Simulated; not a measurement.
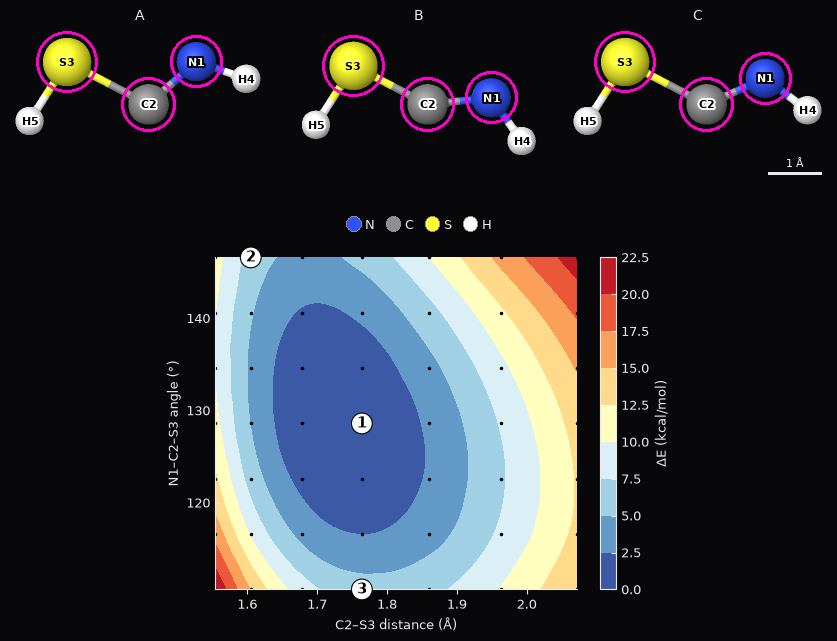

CH$_{2}$NS (multiplicity 2): the C2–S3 distance and the N1–C2–S3 angle are varied on a grid, with the rest of the molecule carried along rigidly. The map is interpolated between the computed points (dots). The frames are shuffled; each belongs to one numbered point. The picture is a ball-and-stick view, seen face on. The ringed atoms are those of the scanned coordinates.

Single-point energies from the program with r2SCAN-D4 in the def2-TZVPP basis, on geometries moved rigidly from the minimum at PBE0-D4/def2-TZVP. Energies are counted from the PBE0-D4/def2-TZVP minimum geometry at the same level.

Question: Which frame belongs to which numbered point?

Answer: Point 1 is frame C, at (1.764, 128.6) and 0.2 kcal/mol; 2 is frame B, at (1.605, 146.6) and 6.6 kcal/mol; 3 is frame A, at (1.764, 110.6) and 6.1 kcal/mol. In pairs of (C2–S3 distance (Å); N1–C2–S3 angle (°)): the lowest computed point lies at (1.764, 128.6) (0.2 kcal/mol), the highest at (1.554, 110.6) (22.3 kcal/mol). The valley is tilted: raising the C2–S3 distance is made harder by raising the N1–C2–S3 angle. Over the ranges scanned the energy rises more along the first axis, the C2–S3 distance.

Time and hardware: 50 timed runs behind this (r2SCAN-D4/def2-TZVPP; inputs of 5 atoms) took 2.7 to 3.8 s of wall time each (median 3.1 s), on 2 threads (processor not recorded). The program was a development build.
